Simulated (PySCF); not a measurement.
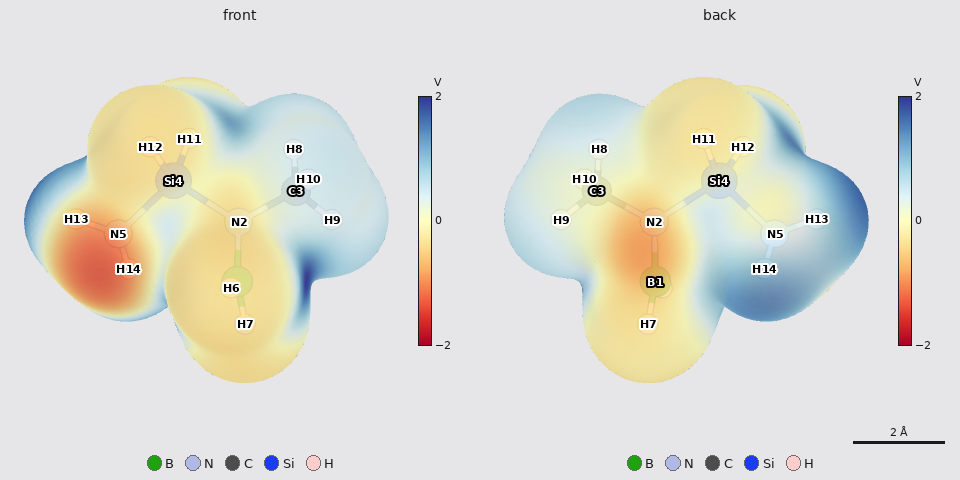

The picture shows: CH$_{9}$BN$_{2}$Si (SMILES BN(C)[SiH2]N). The electrostatic potential painted on the density surface at 0.002 e/bohr³, seen from the front and from behind; the colour scale runs from red (negative) to blue (positive).

Geometry: GFN2-xTB.

Computed with PySCF, B3LYP/pcSseg-1, SCF density, gas phase, non-relativistic.

```xyz
14

B    -0.7394    1.3682   -0.4803
N    -0.4830   -0.0249   -0.1931
C    -1.6497   -0.8808   -0.1597
Si    0.9537   -0.5311    0.6037
N     2.1587    0.5901    0.0936
H    -1.0772    2.1077    0.3704
H    -0.6468    1.7560   -1.5873
H    -1.3430   -1.9214   -0.0689
H    -2.2268   -0.7638   -1.0808
H    -2.3086   -0.6413    0.6841
H     1.1063   -1.9390    0.1937
H     0.9818   -0.4361    2.0726
H     3.0979    0.4570    0.4289
H     2.1759    0.8594   -0.8767
```

> Where is the surface potential most negative and most positive?

The most negative region (about −1.3 V, or −30 kcal/mol for a unit charge) lies over N5, the most positive (about +1.8 V, or +42 kcal/mol for a unit charge) over B1. N5 is a likely acceptor of a hydrogen bond.

> What dipole moment does the calculation give?

Its dipole moment is 1.06 D.

Time and hardware: the B3LYP/pcSseg-1 NMR shielding run behind this (14 atoms in its input) took 12 s of wall time on one thread of Arm Neoverse V2, with a peak memory of 0.68 GiB. The host was shared with other jobs.
